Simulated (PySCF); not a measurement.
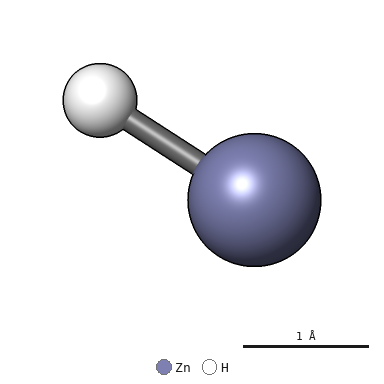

A diatomic species, drawn at its LDA/3-21G (UKS) bond length. Charge 0, doublet. Singly occupied orbitals: σ↑. Program: PySCF 2.14.0; non-relativistic.

Give the equilibrium distance, the harmonic wavenumber and the dissociation energy to ground-configuration atoms with CCSD(T)/3-21G (UHF); CCSD/3-21G (UHF); HF/3-21G (UHF); HSE06/3-21G (UKS); LDA/3-21G (UKS); MP2/3-21G (UHF); PBE/3-21G (UKS); SCS-MP2/3-21G (UHF); r2SCAN/3-21G (UKS).

The species is ZnH.

| level | r_e (Å) | ω_e (cm⁻¹) | D_e (eV) |
| --- | --- | --- | --- |
| CCSD(T)/3-21G (UHF) | 1.599 | 1452 | 1.09 |
| CCSD/3-21G (UHF) | 1.600 | 1453 | 1.09 |
| HF/3-21G (UHF) | 1.593 | 1560 | 1.17 |
| HSE06/3-21G (UKS) | 1.518 | 1678 | 1.81 |
| LDA/3-21G (UKS) | 1.483 | 1766 | 2.37 |
| MP2/3-21G (UHF) | 1.573 | 1573 | 1.21 |
| PBE/3-21G (UKS) | 1.506 | 1703 | 2.04 |
| SCS-MP2/3-21G (UHF) | 1.579 | 1555 | 1.17 |
| r2SCAN/3-21G (UKS) | 1.514 | 1700 | 2.10 |
